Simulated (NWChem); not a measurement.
# One shape, several levels: C2H2Cl2 (cis-1,2-Dichloroethene)

Wanted: a comparison of 6 runs (HF/STO-3G, HF/3-21G, BLYP/pcseg-2, B3LYP/6-31G*, PBE/6-311+G**) of C2H2Cl2 (cis-1,2-Dichloroethene). 

Program for the calculation: NWChem 7.3.0.

## 1. The structure to begin with

C2H2Cl2: 6 atoms, total charge 0, spin state singlet. As SMILES, `Cl/C=C\Cl`. Geometry: relaxed at PBE0-D4/def2-TZVP.

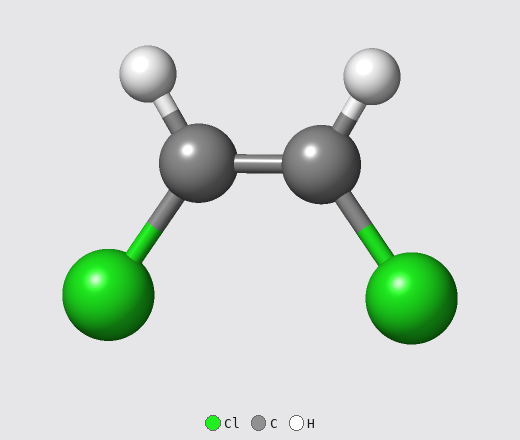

The structure, seen from a chosen angle (chlorine green, carbon grey, hydrogen white).

## 2. Energy and gradient at HF/STO-3G (run 1)

The input, struct.xyz:

```xyz
6
C2H2Cl2 hf
Cl     0.715370    -1.874620    -0.448160
C      0.641760    -0.223420    -0.028920
C     -0.475600     0.475660     0.100770
Cl    -2.046720    -0.146510    -0.127570
H      1.602850     0.246110     0.133560
H     -0.437660     1.522780     0.370320
```

The input, run.py:

```python
from ase.io import read
from ase.calculators.nwchem import NWChem

system = read('struct.xyz')

calc = NWChem(
    label='struct',
    theory='scf',
    memory='2200 mb',
    basis='STO-3G',
    basispar='spherical bse',
    scf={'nopen': '0', 'rhf': None, 'thresh': '1e-08', 'maxiter': '80'},
)
system.calc = calc

forces = system.get_forces()
e = system.get_potential_energy()
print(f"E = {e:.6f} eV")
print("forces (eV/A):")
for s, f in zip(system.symbols, forces):
    print(f"{s:2s} {f[0]:10.5f} {f[1]:10.5f} {f[2]:10.5f}")
print("dipole (e A):", system.get_dipole_moment().round(4))
```

Command:

```sh
$ export ASE_NWCHEM_COMMAND="nwchem PREFIX.nwi > PREFIX.nwo"
$ python run.py
```

Log:

```text
E = -26805.138894 eV
forces (eV/A):
Cl    0.11997   -2.30741   -0.58508
C    -0.91788    2.63554    0.63419
C     2.84076    0.28400    0.19746
Cl   -2.20251   -0.85427   -0.31553
H     0.13113    0.08906    0.02838
H     0.02854    0.15308    0.04057
dipole (e A): [0.3138 0.4763 0.1357]
```

The calculator wrote struct.nwi:

```
title "struct"

permanent_dir struct

scratch_dir struct

start struct

geometry units angstrom nocenter noautosym noautoz
  Cl 7.1536999999999995e-01 -1.8746200000000000e+00 -4.4816000000000000e-01
  C  6.4176000000000000e-01 -2.2342000000000001e-01 -2.8920000000000001e-02
  C  -4.7560000000000002e-01 4.7566000000000003e-01 1.0077000000000000e-01
  Cl -2.0467200000000001e+00 -1.4651000000000000e-01 -1.2756999999999999e-01
  H  1.6028500000000001e+00 2.4611000000000000e-01 1.3356000000000001e-01
  H  -4.3765999999999999e-01 1.5227800000000000e+00 3.7031999999999998e-01
end

memory 2200 mb

basis spherical bse noprint
   * library STO-3G
end

scf
  nopen 0
  rhf
  thresh 1e-08
  maxiter 80
end

task scf gradient
```

struct.nwo:

```text
Northwest Computational Chemistry Package (NWChem) 7.3.0
             --------------------------------------------------------

           Job information
           ---------------

    nwchem branch   = 7.3.0
    use scalapack   = T
    input           = struct.nwi
    prefix          = struct.
    data base       = struct/struct.db
    status          = startup
    nproc           =        1

           Memory information
           ------------------

[... 5 lines left out ...]
    hardfail = no
[... 120 lines left out ...]
 Total energy =    -985.163394
[... 8 lines left out ...]
         Quadratically convergent ROHF
[... 14 lines left out ...]
       Final RHF  results
[... 4 lines left out ...]
      Two-electron energy =    560.219136767792
[... 39 lines left out ...]
                       ROHF Final Molecular Orbital Analysis
[... 194 lines left out ...]
                 ----------------------------------------
                 |  Time  |  1-e(secs)   |  2-e(secs)   |
                 ----------------------------------------
                 |  CPU   |       0.00   |       0.11   |
                 ----------------------------------------
                 |  WALL  |       0.00   |       0.11   |
                 ----------------------------------------

 Task  times  cpu:        0.8s     wall:        0.8s
 Total times  cpu:        0.8s     wall:        0.8s
```

It took 1.6 s on 1 thread of AMD EPYC 9R45 (Zen 5), shared host; peak memory 0.097 GiB.

## 3. Energy and forces at HF/3-21G (run 2)

The input, geom.nw:

```
start geom
title "cis-1,2-Dichloroethene"
memory stack 880 mb heap 220 mb global 1100 mb
charge 0

geometry units atomic noautosym nocenter noautoz
   Cl  1.35185338 -3.54251839 -0.84689966
   C   1.21275064 -0.42220261 -0.05465088
   C  -0.89875374  0.89886713  0.19042770
   Cl -3.86774025 -0.27686377 -0.24107236
   H   3.02894752  0.46508050  0.25239182
   H  -0.82705754  2.87763715  0.69980338
end

basis spherical bse
   Cl library 3-21G
   C library 3-21G
   H library 3-21G
end

scf
   thresh 1e-08
   maxiter 80
end

task scf gradient
```

Command:

```sh
$ nwchem geom.nw > geom.out
```

Log:

```text
[...]
  functions       =    48
[...]
  wavefunction    = RHF
[...]
         Total SCF energy =   -991.010796621290
      One-electron energy =  -1737.982472690733
      Two-electron energy =    560.855270983680
 Nuclear repulsion energy =    186.116405085763
        Time for solution =      0.8s
[...]
                         RHF ENERGY GRADIENTS
    atom               coordinates                        gradient
                 x          y          z           x          y          z
   1 Cl      1.351853  -3.542518  -0.846900   -0.002330   0.045349   0.011500
   2 C       1.212751  -0.422203  -0.054651    0.014602  -0.064057  -0.015753
   3 C      -0.898754   0.898867   0.190428   -0.065839  -0.013731  -0.006406
   4 Cl     -3.867740  -0.276864  -0.241072    0.043277   0.016814   0.006207
   5 H       3.028948   0.465081   0.252392    0.010235   0.004627   0.001638
   6 H      -0.827058   2.877637   0.699803    0.000055   0.010999   0.002813
[...]
```

Run time: 1.6 s. Hardware: 1 thread of AMD EPYC 9R45 (Zen 5), shared host; peak memory 0.099 GiB.

Runs 3 to 5 aren't shown in full; the table further down has their settings and results.

## 4. Energy and gradient at PBE/6-311+G(d,p) (run 6)

The input, test.xyz:

```xyz
6

Cl     0.715370    -1.874620    -0.448160
C      0.641760    -0.223420    -0.028920
C     -0.475600     0.475660     0.100770
Cl    -2.046720    -0.146510    -0.127570
H      1.602850     0.246110     0.133560
H     -0.437660     1.522780     0.370320
```

The input, run.py:

```python
from ase.io import read
from ase.calculators.nwchem import NWChem

mol = read('test.xyz')

calc = NWChem(
    label='test',
    theory='dft',
    memory='2200 mb',
    basis='6-311+G**',
    basispar='spherical bse',
    dft={'xc': 'xpbe96 cpbe96', 'mult': '1', 'grid': 'fine', 'convergence': 'energy 1e-08', 'iterations': '100', 'mulliken': None},
)
mol.calc = calc

forces = mol.get_forces()
print("Total energy (eV):", round(mol.get_potential_energy(), 6))
print("forces (eV/A):")
for s, f in zip(mol.symbols, forces):
    print(f"{s:2s} {f[0]:10.5f} {f[1]:10.5f} {f[2]:10.5f}")
print("dipole (e A):", mol.get_dipole_moment().round(4))
```

Command:

```sh
$ export ASE_NWCHEM_COMMAND="nwchem PREFIX.nwi > PREFIX.nwo"
$ python run.py
```

Log:

```text
Total energy (eV): -27139.361262
forces (eV/A):
Cl    0.10068   -0.64514   -0.16059
C     0.48002   -0.00134    0.02093
C    -0.20121    0.42490    0.09976
Cl   -0.64365   -0.17931   -0.07425
H     0.26847    0.11519    0.04119
H    -0.00432    0.28570    0.07302
dipole (e A): [0.1944 0.2951 0.0841]
```

The calculator wrote test.nwi:

```
title "test"

permanent_dir test

scratch_dir test

start test

geometry units angstrom nocenter noautosym noautoz
  Cl 7.1536999999999995e-01 -1.8746200000000000e+00 -4.4816000000000000e-01
  C  6.4176000000000000e-01 -2.2342000000000001e-01 -2.8920000000000001e-02
  C  -4.7560000000000002e-01 4.7566000000000003e-01 1.0077000000000000e-01
  Cl -2.0467200000000001e+00 -1.4651000000000000e-01 -1.2756999999999999e-01
  H  1.6028500000000001e+00 2.4611000000000000e-01 1.3356000000000001e-01
  H  -4.3765999999999999e-01 1.5227800000000000e+00 3.7031999999999998e-01
end

memory 2200 mb

basis spherical bse noprint
   * library 6-311+G**
end

dft
  xc xpbe96 cpbe96
  mult 1
  grid fine
  convergence energy 1e-08
  iterations 100
  mulliken
end

task dft gradient
```

test.nwo:

```text
Northwest Computational Chemistry Package (NWChem) 7.3.0
             --------------------------------------------------------

           Job information
           ---------------

    nwchem branch   = 7.3.0
    use scalapack   = T
    input           = test.nwi
    prefix          = test.
    data base       = test/test.db
    status          = startup
    nproc           =        1

           Memory information
           ------------------

[... 5 lines left out ...]
    hardfail = no
[... 102 lines left out ...]
  convergence criterion.
[... 39 lines left out ...]
          Spatial weights used:  Erf1
[... 32 lines left out ...]
 1-e energy   =   -1742.176886
[... 44 lines left out ...]
           Coulomb energy =      628.195989359930
[... 896 lines left out ...]
          Convergence on density requested:  1.00D-05
[... 25 lines left out ...]
          total energy or number of iterations.
[... 37 lines left out ...]
                 ----------------------------------------
                 |  Time  |  1-e(secs)   |  2-e(secs)   |
                 ----------------------------------------
                 |  CPU   |       0.01   |       2.36   |
                 ----------------------------------------
                 |  WALL  |       0.01   |       2.36   |
                 ----------------------------------------

 Task  times  cpu:       15.7s     wall:       15.7s
 Total times  cpu:       15.7s     wall:       15.7s
```

Run time: 17 s. Hardware: 1 thread of AMD EPYC 9R45 (Zen 5), shared host; peak memory 0.12 GiB.

## 5. Overview of the runs

```
run                               level  iteration cap  module  energy (Eh)  dipole moment (D)  HOMO energy (eV)  LUMO energy (eV)  wall time
  1                           HF/STO-3G             80     scf  -985.070693               2.82             -8.85              6.90      1.6 s
  2                            HF/3-21G             80     scf  -991.010797               2.68            -10.20              3.74      1.6 s
  3                        BLYP/pcseg-2            100     dft  -997.830813                  –                 –                 –       41 s
  4  B3LYP/6-31G* (spherical functions)            100     dft  -997.769274               1.96             -6.98             -0.30       10 s
  5  B3LYP/6-31G* (Cartesian functions)            100     dft  -997.777654               1.96             -6.98             -0.30       11 s
  6                       PBE/6-311+G**            100     dft  -997.353139               1.74             -6.28             -1.47       17 s
```

## 6. Results

| quantity | value |
| --- | --- |
| run 6: total energy | -997.35314 Eh |
| run 6: dipole moment | 1.74 D |
| run 6: HOMO energy | -6.28 eV |
| run 6: LUMO energy | -1.47 eV |
| run 6: HOMO–LUMO gap | 4.81 eV |
| run 6: largest force on an atom | 0.672 eV/Å |

Over runs 1, 2, 4, 5, 6 the dipole moment (its size) runs from 1.74 D (PBE/6-311+G**) to 2.82 D (HF/STO-3G). The two ends differ in method and basis. Over runs 1, 2, 4, 5, 6 the HOMO–LUMO gap runs from 4.81 eV (PBE/6-311+G**) to 15.76 eV (HF/STO-3G). Totals of different functionals can't be ranked against each other. In run 1 the basis is minimal, so the values are rough. All runs together took 82 s, the longest 41 s.
